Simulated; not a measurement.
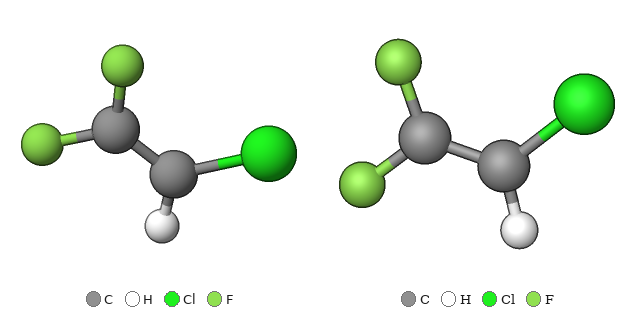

Two views of one molecule.

Description:

The molecule is C2HClF2. This geometry has Cs symmetry. All atoms lie on one plane. Coordination: 2 C trigonal planar.

More results for the same structure follow; atom numbers are the same in all pictures, views and colours differ. Computed geometry: PBE0-D4/def2-TZVP optimisation.

**Shape**

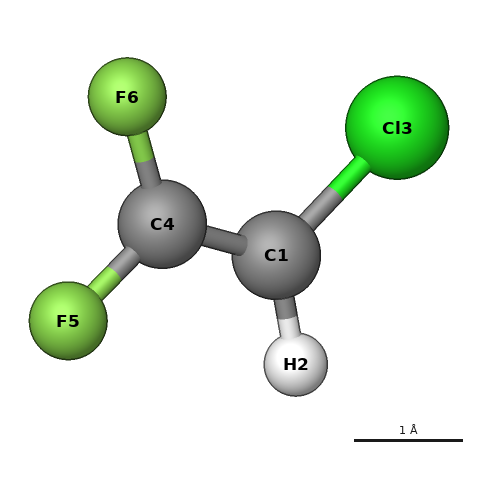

The atoms are numbered.

Give the bond lengths.

| bond | length (Å) |
| --- | --- |
| C1–H2 | 1.079 |
| C1–Cl3 | 1.706 |
| C1–C4 | 1.321 |
| C4–F5 | 1.312 |
| C4–F6 | 1.305 |

**Electronic properties**

Method: RKS PBE0-D4/def2-TZVP.

What is the dipole moment?

Answer. 0.99 D.

Give the harmonic zero-point energy at this level.

Answer. 74.2 kJ/mol.

**Thermal motion**

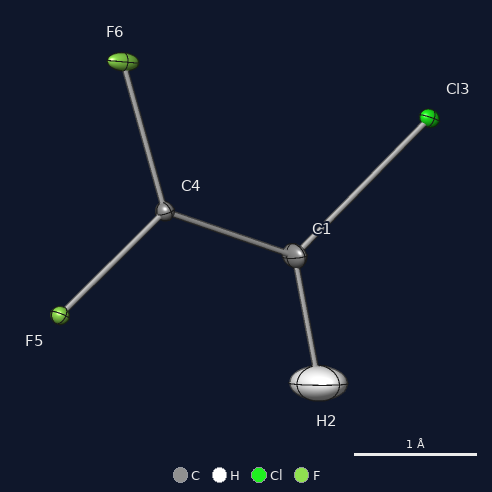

Displacement ellipsoids at the 50 % level, from the internal vibrations of the free molecule (harmonic, no overall translation or rotation; no half-axis is drawn under 0.075 Å). Vibrations computed with RKS PBE0-D4/def2-TZVP. Temperature: 600 K.

Which atom moves most?

Answer. H2, with U_eq = 0.0232 Å².

Does H2 move more along its bond or across it?

Answer. Across it: the root-mean-square amplitude is 0.096 Å along the bond and up to 0.206 Å across, since bending and torsion are softer than stretching.

List U_eq and the three principal root-mean-square amplitudes for each kind of atom.

```tsv
atom	U_eq (Å²)	rms amplitudes (Å)
C1	0.0054	0.035, 0.067, 0.102
H2	0.0232	0.094, 0.134, 0.206
Cl3	0.0017	0.024, 0.029, 0.061
C4	0.0027	0.038, 0.053, 0.063
F5	0.0025	0.037, 0.053, 0.058
F6	0.0039	0.024, 0.036, 0.099
```

**Charges**

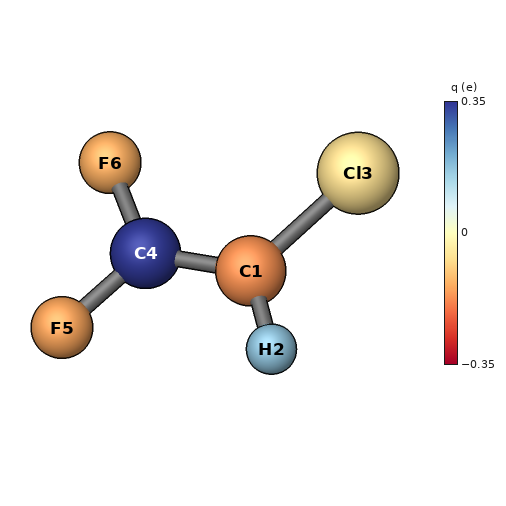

Atoms are coloured by their Mulliken charges. Level of theory: RKS PBE0-D4/def2-TZVP.

Which atom carries the highest charge (most positive or least negative)?

Answer. C4 (0.34 e).

And the lowest?

Answer. C1 (−0.17 e).

List the Mulliken charges.

```json
{"atom": "C1", "value (e)": "−0.17"}
{"atom": "H2", "value (e)": "0.17"}
{"atom": "Cl3", "value (e)": "−0.06"}
{"atom": "C4", "value (e)": "0.34"}
{"atom": "F5", "value (e)": "−0.15"}
{"atom": "F6", "value (e)": "−0.14"}
```

Mulliken values depend strongly on the basis set and can even reverse the polarity of a bond.

Wall times with 6 atoms in the input: PBE0-D4/def2-TZVP relaxation, 10 s; PBE0-D4/def2-TZVP vibrational analysis, 41 s. They ran on 4 threads (processor not recorded). Each time covers all that its run computed. The program was a development build.
